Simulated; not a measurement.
CH3N (SMILES C=N)

```yaml
atoms:
  - { symbol: C, position_ang: [-0.0372, -0.3865, 0.0380] }
  - { symbol: N, position_ang: [0.6232, 0.6543, -0.2259] }
  - { symbol: H, position_ang: [-1.0902, -0.4006, 0.3427] }
  - { symbol: H, position_ang: [0.4575, -1.3569, -0.0362] }
  - { symbol: H, position_ang: [0.0467, 1.4898, -0.1186] }
```

Geometry: PBE0-D4/def2-TZVP.

Method: RKS PBE0-D4/def2-TZVPP.

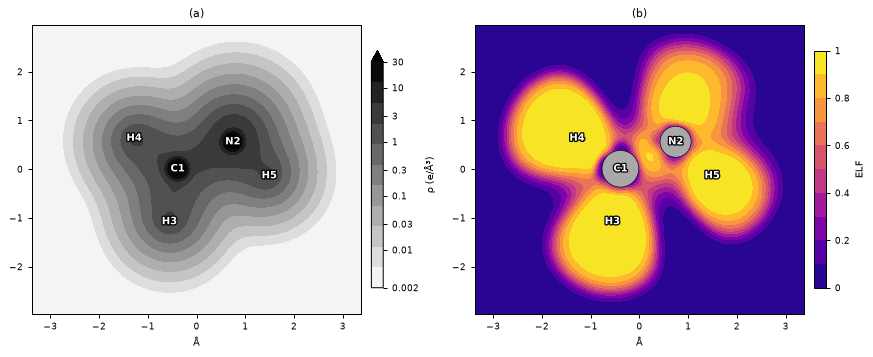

Figure 1. (a) electron density; (b) ELF on the molecular plane. Grey discs cover the atomic cores in the ELF map.

**What do the fields say about this system?**

The plane passes through C, N and H nuclei. C–N (1.26 Å): the density is about 2.9 e/Å³ at the midpoint; the ELF peaks at about 0.90 between the atoms (a multiple bond). N–H (1.02 Å): ρ at the midpoint is about 2.9 e/Å³; the ELF climbs to about 1 towards the hydrogen, as it does in any bond to H (an ordinary covalent bond to hydrogen). C–H (1.09 Å): the density is about 2.1 e/Å³ at the midpoint; the ELF climbs to about 1 towards the hydrogen; a covalent bond by its length. The ELF also peaks beside N2, away from the bonds: lone-pair regions.

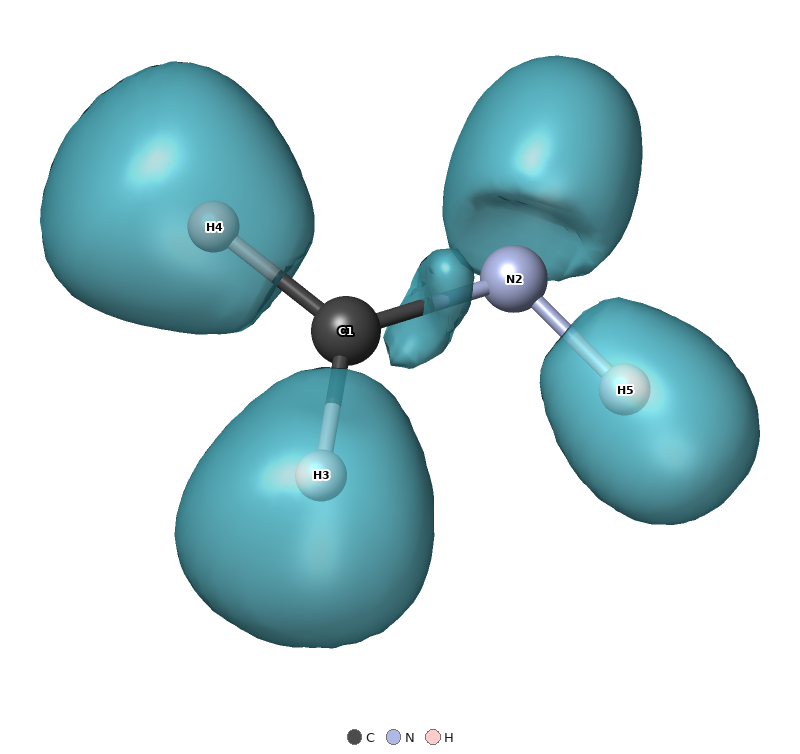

Figure 2. Isosurface of the ELF at 0.85 (cyan), seen at a tilt. Core shells and regions of very low density are left out.

**Identify the bonds, lone pairs and shells in this picture.**

The surface consists of one region between bonded C–N atoms (shared pairs), three regions around hydrogen nuclei and one lobe on N, pointing away from the bonds (lone pairs).

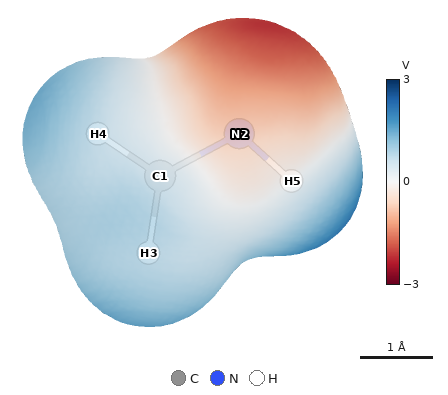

Figure 3. The molecular electrostatic potential painted on the density surface at 0.004 e/bohr³, seen at a tilt; red is negative and blue positive.

**Which sites attract a positive test charge, and which a negative one?**

A positive charge is drawn to the negative regions and a negative charge to the positive ones. The most negative region (about −2.1 V, or −48 kcal/mol for a unit charge) lies over N2, the most positive (about +2.2 V, or +51 kcal/mol for a unit charge) over H5. N2 is a likely acceptor of a hydrogen bond.

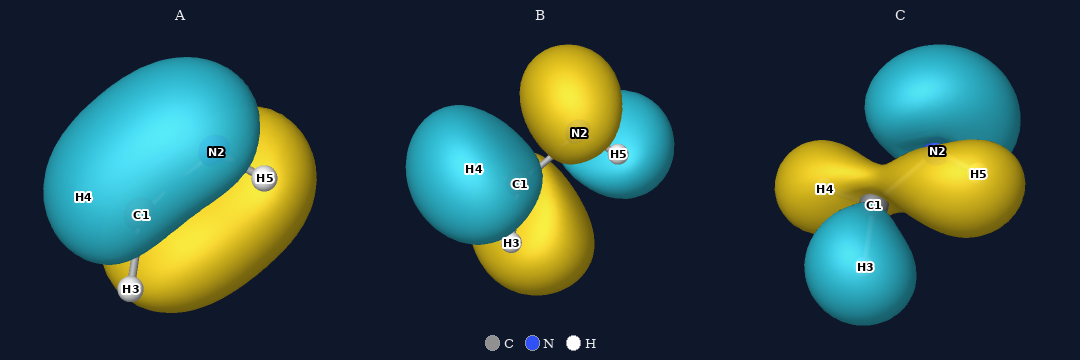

Figure 4. Three frontier orbitals at ±0.1 Å⁻³ᐟ² (yellow and cyan are the two phases), in no order.

**Order the three orbitals by energy and name them.**

A is the HOMO−1 (−9.60 eV). By Hirshfeld shares it lies mainly on N2 (about 50 %) and C1 (about 40 %); it changes sign across the molecular plane (π type); π-bonding across C1–N2. C is the HOMO (−7.78 eV). Its weight (Hirshfeld) is mainly on N2 (about 65 %), C1 (about 15 %), H3 (about 10 %) and H5 (about 10 %); it is symmetric in the molecular plane (an in-plane orbital: σ, lone-pair or in-plane π type). B is the LUMO (−0.45 eV). By Hirshfeld shares it lies mainly on C1 (about 45 %), N2 (about 40 %), H3 (about 5 %) and H4 (about 5 %); it changes sign across the molecular plane (π type); π-antibonding (a node) across C1–N2.

**What is the HOMO–LUMO gap?**

7.33 eV between the orbital energies.

A run of the PBE0-D4/def2-TZVPP single point behind this (5 atoms in its input) took 0.8 s of wall time on 2 threads (processor not recorded). The program was a development build.
